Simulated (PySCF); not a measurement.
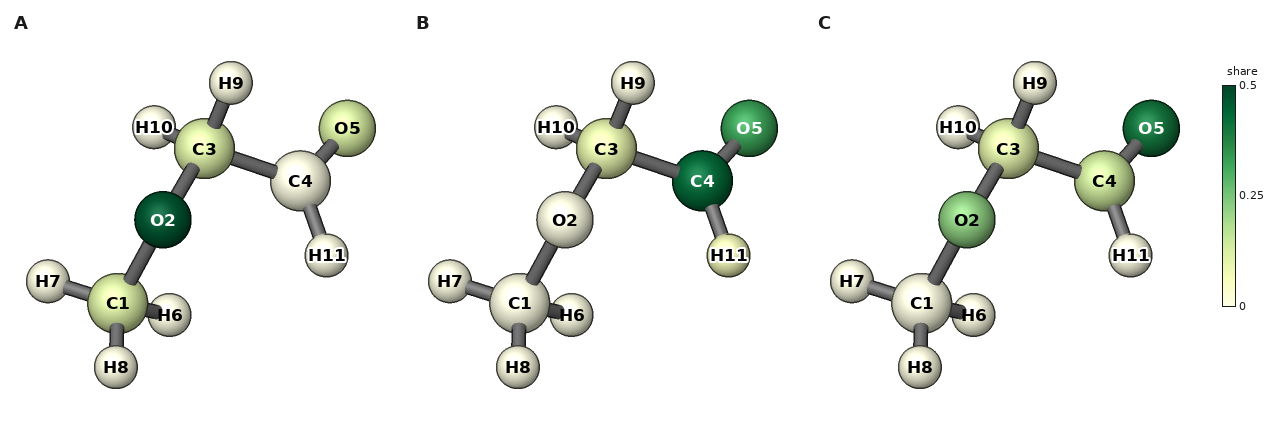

Each panel colours the atoms by their Löwdin share in one orbital (up to four of the largest shares; other atoms are shown as zero). Geometry: a frame of a GFN2-xTB molecular-dynamics simulation, not a minimum. Level of theory: PBE0/def2-SVPD (PySCF 2.14.0).

> The panels show the HOMO−2, HOMO, LUMO, in some order. Which is which?

A: HOMO−2, −9.74 eV; O2 0.47, O5 0.12, C1 0.11, C3 0.11
B: LUMO, −1.23 eV; C4 0.43, O5 0.32, C3 0.09, H11 0.06
C: HOMO, −7.54 eV; O5 0.40, O2 0.22, C4 0.14, C3 0.10

Run time: the TDDFT PBE0/def2-SVPD run behind this (11 atoms in its input) took 14 s of wall time on one thread of Intel Xeon Platinum 8375C, with a peak memory of 0.64 GiB. The host was shared with other jobs.
